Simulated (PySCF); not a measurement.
C₅H₆Cl₃NSi

```xyz
16

N    -1.2033   -1.2175    0.7253
C    -1.4930   -0.1032    0.2342
C    -0.5539    0.9244   -0.3576
C     0.8163    0.4552   -0.3224
C     1.9293   -0.0027   -0.2606
Si    3.6432   -0.6925   -0.1721
C    -2.9546    0.2884    0.2229
Cl   -3.1767    1.7796    1.1755
Cl   -3.9773   -0.9766    0.9071
Cl   -3.4818    0.6031   -1.4507
H    -0.2108   -1.4461    0.7180
H    -0.8526    1.1301   -1.3900
H    -0.6466    1.8573    0.2069
H     4.5109    0.1239   -1.0213
H     4.0660   -0.6401    1.2288
H     3.5774   -2.0745   -0.6529
```

Geometry: GFN2-xTB.

All numbers below come from PBE0/pcSseg-1, SCF density, gas phase, non-relativistic in PySCF.

Question: What will maps of the electron density and electron localisation function show?

Answer: C–C (1.21 Å): ρ is about 2.7 e/Å³ halfway; the ELF peaks at about 0.85 between the atoms (a short, multiple covalent bond).
C–N (1.25 Å): ρ at the midpoint is about 2.9 e/Å³; the ELF peaks at about 0.90 between the atoms; a short, multiple covalent bond.
C–Cl (1.76 Å): the density is about 1.4 e/Å³ at the midpoint; the ELF peaks at about 0.90 between the atoms, as expected for a covalent bond.
C–Si (1.85 Å): ρ at the midpoint is about 0.92 e/Å³; the ELF peaks at about 0.95 between the atoms; a shared electron pair.

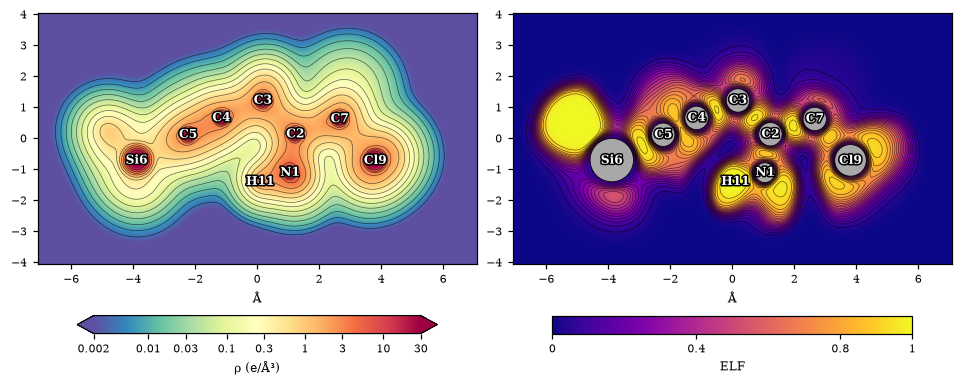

Computed electron density and electron localisation function on the plane of atoms N1, C2 and C7, in this order. Grey discs cover the atomic cores in the ELF map. 

Cost: the PBE0/pcSseg-1 NMR shielding run behind this (16 atoms in its input) took 59 s (wall time) on one thread of Arm Neoverse V2, with a peak memory of 1 GiB. The host was shared with other jobs.
